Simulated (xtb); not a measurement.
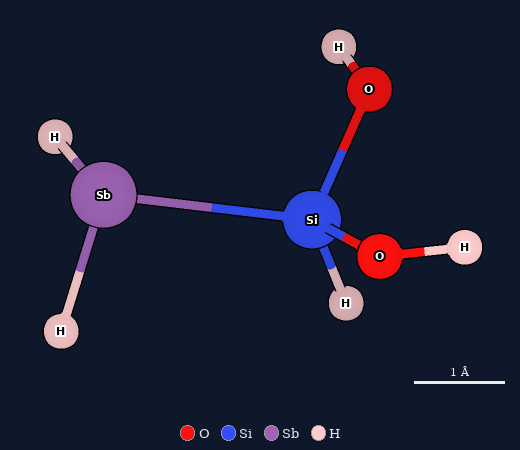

Fig. 1: The structure as given in the input (ball-and-stick view, seen at a tilt). Sticks mark near contacts.

**Frequency calculation of SiSbH5O2 (part 1 of 2)**

- system: SiSbH5O2, SMILES O[SiH](O)[SbH2]
- method: GFN2-xTB (xtb 6.7.1)

The geometry was optimised with GFN2-xTB.

## Input file (start.xyz)
```
9
start
O     -1.26852     1.16224    -0.74364
Si    -0.00860     0.51000     0.04782
O      1.27458     0.75029    -0.94302
Sb    -0.72063    -1.89298     0.00102
H     -1.16491     2.02495    -1.13938
H      0.25894     1.27727     1.26861
H      2.12419     0.39053    -0.71001
H     -1.28295    -1.82743     1.59451
H      0.78787    -2.39487     0.62408
```

## File xcontrol
```
$chrg 0
$spin 0
$hess
   sccacc=0.05
$end
```

Hardware: 1 thread of Intel Xeon @ 2.70GHz, 189 GiB of memory available, shared host.

Command:
```bash
xtb start.xyz --gfn 2 --hess -I xcontrol > start.out
```

## What the program printed
```
* xtb version 6.7.1
   ID    Z sym.   atoms
    1    8 O      1, 3
    2   14 Si     2
    3   51 Sb     4
    4    1 H      5-9

           -------------------------------------------------
          |                Calculation Setup                |
           -------------------------------------------------

          program call               : xtb start.xyz --gfn 2 --hess -I xcontrol
          coordinate file            : start.xyz
          omp threads                :                     1

           -------------------------------------------------
          |                 G F N 2 - x T B                 |
           -------------------------------------------------

      * Hamiltonian:
        H0-scaling (s, p, d)           1.850000    2.230000    2.230000
        zeta-weighting                 0.500000
      * Dispersion:
        s8                             2.700000
        a1                             0.520000
        a2                             5.000000
        s9                             5.000000
      * Repulsion:
        kExp                           1.500000    1.000000
        rExp                           1.000000
      * Coulomb:
        alpha                          2.000000
        third order                    shell-resolved
        anisotropic                    true
        a3                             3.000000
        a5                             4.000000
        cn-shift                       1.200000
        cn-exp                         4.000000
        max-rad                        5.000000

          ...................................................
          :                      SETUP                      :
          :.................................................:
          :  # basis functions                  33          :
          :  # atomic orbitals                  31          :
          :  # shells                           15          :
          :  # electrons                        26          :
          :  max. iterations                   250          :
          :  Hamiltonian                  GFN2-xTB          :
          :  restarted?                      false          :
          :  GBSA solvation                  false          :
          :  PC potential                    false          :
          :  electronic temp.          300.0000000     K    :
          :  accuracy                    1.0000000          :
          :  -> integral cutoff          0.2500000E+02      :
          :  -> integral neglect         0.1000000E-07      :
          :  -> SCF convergence          0.1000000E-05 Eh   :
          :  -> wf. convergence          0.1000000E-03 e    :
          :  Broyden damping             0.4000000          :
          :  net charge                          0          :
          :  unpaired electrons                  0          :
          ...................................................

 iter      E             dE          RMSdq      gap      omega  full diag
   1    -14.7214722 -0.147215E+02  0.874E+00    3.43       0.0  T
   2    -14.7639567 -0.424845E-01  0.660E+00    3.94       1.0  T
   3    -14.7791164 -0.151597E-01  0.399E+00    3.78       1.0  T
   4    -14.7676413  0.114752E-01  0.350E+00    3.97       1.0  T
   5    -14.7852231 -0.175818E-01  0.451E-01    3.87       1.0  T
   6    -14.7853808 -0.157714E-03  0.168E-01    3.88       1.0  T
   7    -14.7853105  0.702383E-04  0.223E-01    3.87       1.0  T
   8    -14.7853855 -0.749108E-04  0.337E-02    3.88       1.0  T
   9    -14.7853856 -0.174318E-06  0.950E-03    3.88       3.5  T
  10    -14.7853857 -0.449526E-07  0.192E-03    3.88      17.3  T
  11    -14.7853857 -0.457225E-08  0.216E-03    3.88      15.4  T
  12    -14.7853857 -0.570131E-08  0.304E-04    3.88     109.5  T
  13    -14.7853857  0.379963E-11  0.150E-04    3.88     222.6  T

   *** convergence criteria satisfied after 13 iterations ***

         #    Occupation            Energy/Eh            Energy/eV
      -------------------------------------------------------------
         1        2.0000           -0.7947039             -21.6250
       ...           ...                  ...                  ...
         7        2.0000           -0.4942056             -13.4480
         8        2.0000           -0.4826641             -13.1340
         9        2.0000           -0.4692081             -12.7678
        10        2.0000           -0.4442700             -12.0892
        11        2.0000           -0.4144795             -11.2786
        12        2.0000           -0.3913979             -10.6505
        13        2.0000           -0.3461375              -9.4189 (HOMO)
        14                         -0.2034991              -5.5375 (LUMO)
        15                         -0.1978942              -5.3850
        16                         -0.1355907              -3.6896
        17                         -0.1137374              -3.0950
        18                         -0.0666327              -1.8132
       ...                                ...                  ...
        31                          1.0150053              27.6197
      -------------------------------------------------------------
                  HL-Gap            0.1426384 Eh            3.8814 eV
             Fermi-level           -0.2748183 Eh           -7.4782 eV

 SCC (total)                   0 d,  0 h,  0 min,  0.007 sec
 SCC setup                      ...        0 min,  0.000 sec (  2.220%)
 Dispersion                     ...        0 min,  0.000 sec (  0.612%)
 classical contributions        ...        0 min,  0.000 sec (  0.262%)
 integral evaluation            ...        0 min,  0.001 sec ( 16.561%)
 iterations                     ...        0 min,  0.003 sec ( 51.701%)
 molecular gradient             ...        0 min,  0.002 sec ( 27.209%)
 printout                       ...        0 min,  0.000 sec (  1.274%)

         :::::::::::::::::::::::::::::::::::::::::::::::::::::
         ::                     SUMMARY                     ::
         :::::::::::::::::::::::::::::::::::::::::::::::::::::
         :: total energy             -14.704683073020 Eh    ::
         :: gradient norm              0.000046702026 Eh/a0 ::
         :: HOMO-LUMO gap              3.881389108574 eV    ::
         ::.................................................::
         :: SCC energy               -14.785380155421 Eh    ::
         :: -> isotropic ES            0.067209114836 Eh    ::
         :: -> anisotropic ES         -0.000370102114 Eh    ::
         :: -> anisotropic XC         -0.002720989244 Eh    ::
         :: -> dispersion             -0.006017780833 Eh    ::
         :: repulsion energy           0.080697082401 Eh    ::
         :: add. restraining           0.000000000000 Eh    ::
         :: total charge              -0.000000000000 e     ::
         :::::::::::::::::::::::::::::::::::::::::::::::::::::

           -------------------------------------------------
          |                Numerical Hessian                |
           -------------------------------------------------
step length          :   0.00500
SCC accuracy         :   0.05000
Hessian scale factor :   1.00000
frozen atoms in %    :   0.00000    0
RMS gradient         :   0.00005
estimated CPU  time      0.00 min

writing file <hessian>.

 projected vibrational frequencies (cm⁻¹)
eigval :       -0.00    -0.00    -0.00     0.00     0.00     0.00
eigval :       76.63   110.96   147.66   244.47   288.90   337.87
eigval :      349.71   529.91   545.49   657.01   707.22   803.84
eigval :      824.00   835.71   868.37   906.72  1478.28  1606.18
eigval :     2179.15  3635.79  3704.27
           -------------------------------------------------
          |                Property Printout                |
           -------------------------------------------------

    * Orbital Energies and Occupations

         #    Occupation            Energy/Eh            Energy/eV
      -------------------------------------------------------------
         1        2.0000           -0.7947034             -21.6250
         2        2.0000           -0.7364098             -20.0387
         3        2.0000           -0.6824598             -18.5707
         4        2.0000           -0.6312404             -17.1769
         5        2.0000           -0.5703000             -15.5187
         6        2.0000           -0.5371675             -14.6171
         7        2.0000           -0.4942055             -13.4480
         8        2.0000           -0.4826642             -13.1340
         9        2.0000           -0.4692083             -12.7678
        10        2.0000           -0.4442698             -12.0892
        11        2.0000           -0.4144794             -11.2786
        12        2.0000           -0.3913977             -10.6505
        13        2.0000           -0.3461368              -9.4189 (HOMO)
        14                         -0.2034987              -5.5375 (LUMO)
        15                         -0.1978933              -5.3850
        16                         -0.1355894              -3.6896
        17                         -0.1137365              -3.0949
        18                         -0.0666314              -1.8131
        19                         -0.0191288              -0.5205
        20                          0.0223253               0.6075
        21                          0.0327180               0.8903
        22                          0.0531988               1.4476
        23                          0.0798185               2.1720
        24                          0.1077190               2.9312
       ...                                ...                  ...
        31                          1.0150057              27.6197
      -------------------------------------------------------------
                  HL-Gap            0.1426381 Eh            3.8814 eV
             Fermi-level           -0.2748178 Eh           -7.4782 eV

     #   Z          covCN         q      C6AA      α(0)
     1   8 O        1.577    -0.490    22.736     6.434
     2  14 Si       3.399     0.526   106.185    20.290
     3   8 O        1.576    -0.494    22.816     6.446
     4  51 Sb       2.815     0.171   371.403    36.693
     5   1 H        0.811     0.296     0.731     1.342
     6   1 H        0.917    -0.072     4.662     3.377
     7   1 H        0.810     0.295     0.734     1.346
     8   1 H        0.942    -0.105     5.735     3.744
     9   1 H        0.938    -0.128     6.638     4.028

 Mol. C6AA /au·bohr⁶  :       2253.956874
 Mol. C8AA /au·bohr⁸  :     128034.701656
 Mol. α(0) /au        :         83.700151
```

Timing: the xtb run behind this (9 atoms in its input) took 0.33 s of wall time on one thread of Intel Xeon at 2.7 GHz. The machine was shared with other jobs, which can slow a run.
